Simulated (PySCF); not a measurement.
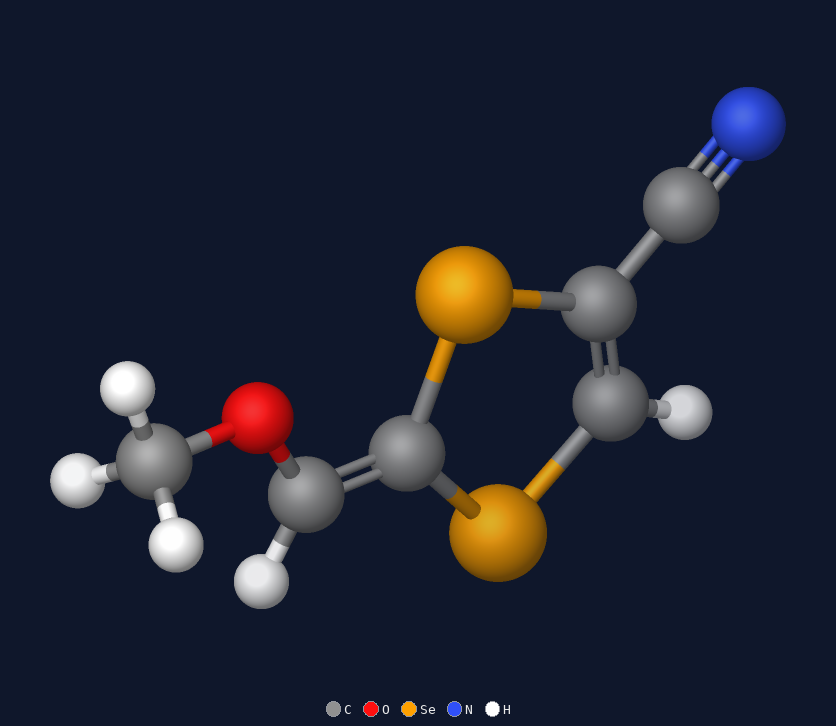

Rendered structure (ball-and-stick style).

The computed structure is the end point of a GFN2-xTB optimisation. No frequency run is at hand to confirm it as a minimum.

Description:

The molecule is C₆H₅NOSe₂. SMILES: `CO/C=C1/[Se]C=C(C#N)[Se]1`. Independent rings (smallest set): 1 of 5 members. Among its groups: ether, nitrile, alkene. Coordination: 1 C tetrahedral; 1 O bent; 4 C trigonal planar; 2 Se bent; 1 C linear.

More results for the same structure follow; atom numbers are the same in all pictures, views and colours differ.

## Shape

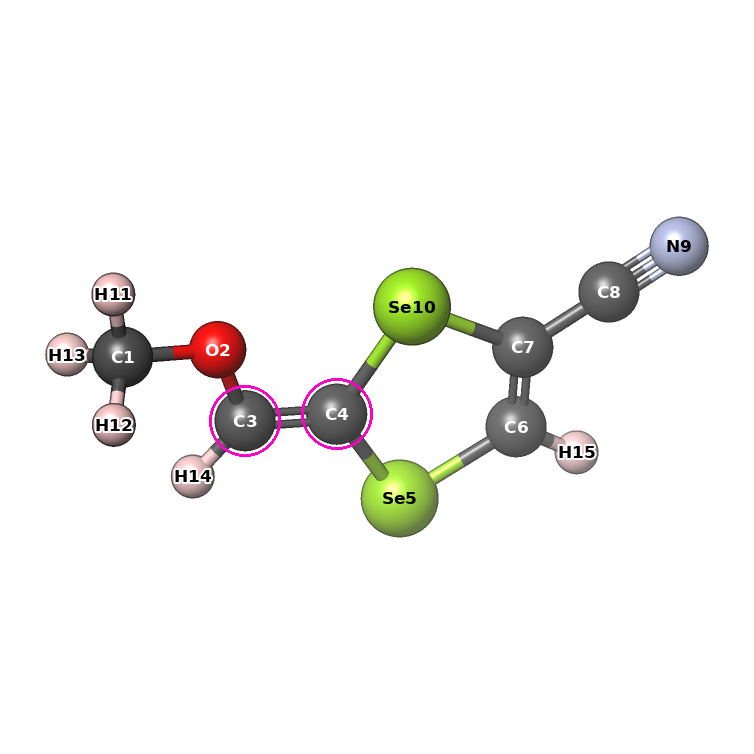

Distant atoms are faded towards the background colour. Circles mark the stereogenic atoms. No frequency run is at hand to confirm it as a minimum.

> Give the R/S and E/Z labels.

C3=C4: Z.

## NMR shielding

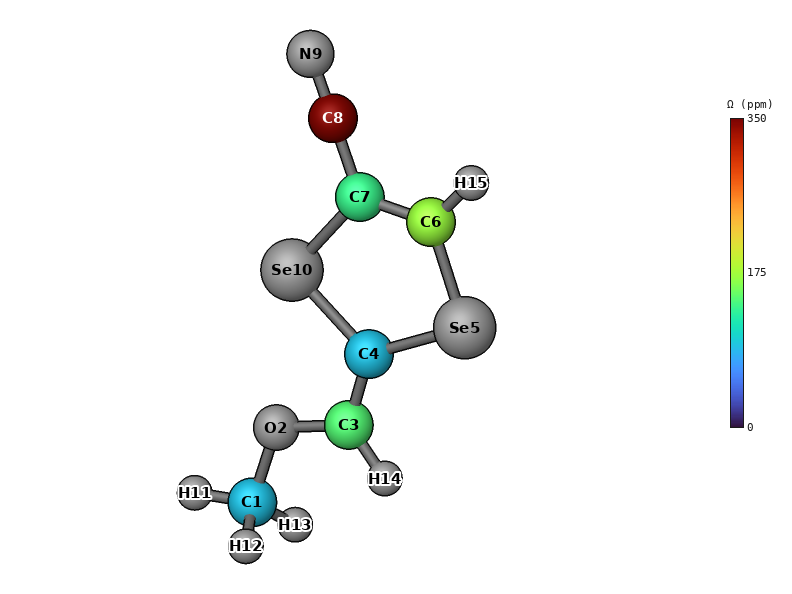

The C atoms are coloured by the span of their shielding tensor. No frequency run is at hand to confirm it as a minimum. Properties computed with GIAO PBE0/pcSseg-1 NMR shielding, non-relativistic, gas phase (PySCF 2.14.0). Principal shieldings σ11 ≤ σ22 ≤ σ33, span Ω = σ33 − σ11, skew κ = 3(σiso − σ22)/Ω.

> Which C atom has the most anisotropic shielding?

C8, with a span of 346 ppm.

Give the shielding tensors of the C atoms.

```json
{"atom": "C1", "σ11": "93.9", "σ22": "99.8", "σ33": "185.9", "σiso": "126.5", "Ω": "92.0", "κ": "0.87"}
{"atom": "C3", "σ11": "−49.6", "σ22": "85.0", "σ33": "95.6", "σiso": "43.7", "Ω": "145.1", "κ": "−0.85"}
{"atom": "C4", "σ11": "4.0", "σ22": "83.6", "σ33": "96.9", "σiso": "61.5", "Ω": "92.9", "κ": "−0.71"}
{"atom": "C6", "σ11": "−54.8", "σ22": "52.2", "σ33": "116.3", "σiso": "37.9", "Ω": "171.0", "κ": "−0.25"}
{"atom": "C7", "σ11": "−13.7", "σ22": "101.9", "σ33": "122.4", "σiso": "70.2", "Ω": "136.1", "κ": "−0.70"}
{"atom": "C8", "σ11": "−47.7", "σ22": "−42.0", "σ33": "298.0", "σiso": "69.4", "Ω": "345.7", "κ": "0.97"}
```

Shieldings and span in ppm.

## Charges

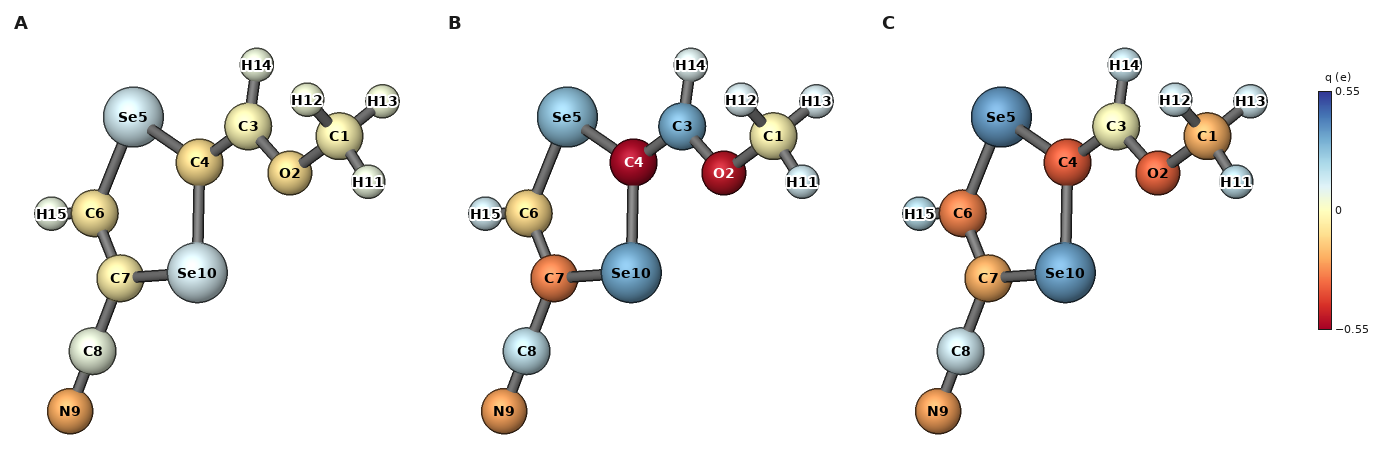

Atomic charges of one calculation by 3 schemes, on one colour scale. No frequency run is at hand to confirm it as a minimum. Method: PBE0/pcSseg-1 (PySCF 2.14.0).

> The schemes are Hirshfeld, IAO, Mulliken. Which panel shows which?

A Hirshfeld, B Mulliken, C IAO.

List the charges (e), one line for each set of equivalent atoms. Atoms whose distances differ by more than 0.02 Å in this geometry are listed apart.

```tsv
atom	Hirshfeld	Mulliken	IAO
C1	−0.03	−0.03	−0.21
O2	−0.11	−0.50	−0.34
C3	−0.02	0.32	0.00
C4	−0.11	−0.53	−0.35
Se5	0.14	0.27	0.36
C6	−0.07	−0.12	−0.29
C7	−0.05	−0.28	−0.21
C8	0.06	0.17	0.14
N9	−0.22	−0.24	−0.24
Se10	0.12	0.33	0.35
H11	0.06	0.14	0.17
H12	0.05	0.11	0.14
H13	0.05	0.11	0.14
H14	0.06	0.10	0.15
H15	0.07	0.14	0.19
```

## Dipole moment

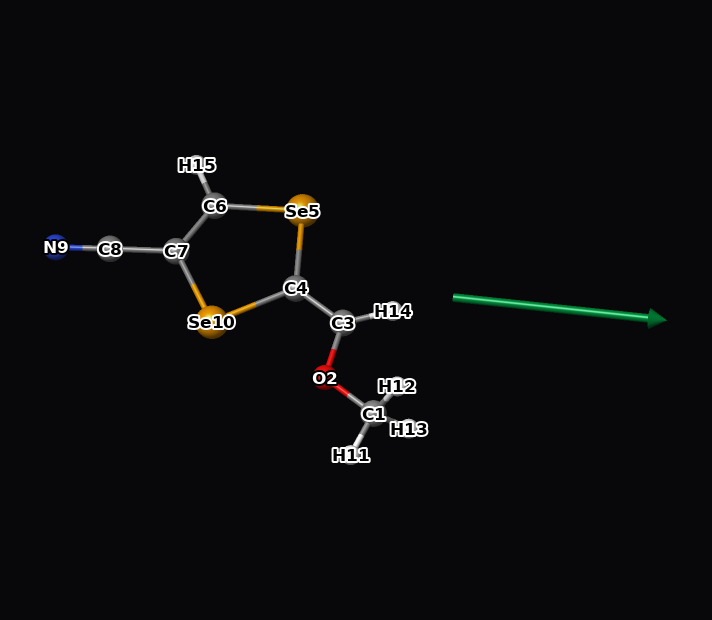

The arrow beside the molecule shows the direction of the dipole moment, from the negative to the positive end (its length means nothing). No frequency run is at hand to confirm it as a minimum. Method: PBE0/pcSseg-1, gas phase (PySCF 2.14.0).

> Estimate the dipole moment.

6.35 D; it points from the side of N9 to the side of H12, H13 (the outermost atoms at the two ends).

Mulliken values depend strongly on the basis set and can even reverse the polarity of a bond. The geometry is semi-empirical. Around Se such bond lengths and angles can be off by a tenth of an ångström or more and by several degrees, and values that hang on the shape move with them.

Time and hardware: the PBE0/pcSseg-1 NMR shielding run behind this (15 atoms in its input) needed 50 s of wall time on one thread (processor not recorded).
